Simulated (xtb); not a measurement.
C$_{2}$H$_{7}$FN$_{2}$ (charge +1): property calculation

The run: property calculation of C$_{2}$H$_{7}$FN$_{2}$, charge +1, multiplicity 2. Method and program: GFN2-xTB, ALPB solvent hexadecane (xtb 6.7.1).

The geometry was optimised with GFN2-xTB.

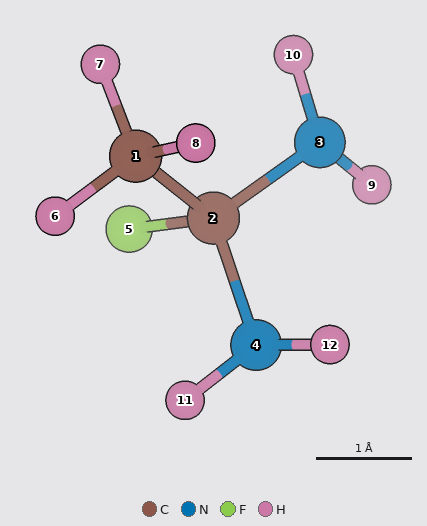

**Figure 1.** The input geometry (ball-and-stick view, seen at a tilt; atoms are numbered from 1 in the order of the input).

**Input (mol.json)**
```
{
 "schema_name": "qcschema_molecule",
 "schema_version": 2,
 "symbols": [
  "C",
  "C",
  "N",
  "N",
  "F",
  "H",
  "H",
  "H",
  "H",
  "H",
  "H",
  "H"
 ],
 "geometry": [
  -2.15596964,
  0.22895922,
  1.05219951,
  0.399507,
  0.40579979,
  -0.29001627,
  2.39441528,
  -0.27032532,
  1.35910993,
  0.64139194,
  -1.03150701,
  -2.57084011,
  0.63863294,
  2.97539268,
  -1.06571105,
  -3.66255379,
  0.73215549,
  -0.25031312,
  -2.19964121,
  1.52516016,
  2.64438825,
  -2.42918624,
  -1.68835691,
  1.73140487,
  4.07551564,
  -0.18381366,
  0.44724148,
  2.44732761,
  0.85942854,
  2.90171226,
  -0.86077025,
  -0.77123503,
  -3.72451791,
  0.85682072,
  -2.88578187,
  -2.17021817
 ],
 "molecular_charge": 1,
 "molecular_multiplicity": 2
}
```

**File xcontrol**
```
$scc
   broydamp=0.8
$gbsa
   gbsagrid=extreme
$end
```

Machine: 1 thread of Arm Neoverse V1, 24 GiB of memory available, shared host.

Command:
```bash
xtb mol.json --fod --alpb hexadecane bar1M --norestart --acc 0.01 -I xcontrol > mol.out
```

**Output**
```
* xtb version 6.7.1
########################################################################
[ERROR] Program stopped due to fatal error
-2- reading geometry input 'mol.json' failed
-1- JSON support not enabled
########################################################################
```

**Standard error**
```
ERROR STOP
Error termination. Backtrace:
abnormal termination of xtb
```

**Outcome**

```csv
quantity,value
outcome,refused by the program
```

Settings noted for this run: method = gfn2-xtb; task = fod; x = {"accuracy": 0.01, "broyden_damping": 0.8, "surface_grid": "extreme"}; geo = {"prev": 1}; partner = cation; sm = ALPB; solvent = hexadecane. The program refused the input.

Run time: the xtb run behind this (12 atoms in its input) lasted 0.02 s of wall time on one thread of Arm Neoverse V1. The machine was shared, so the time is rough.
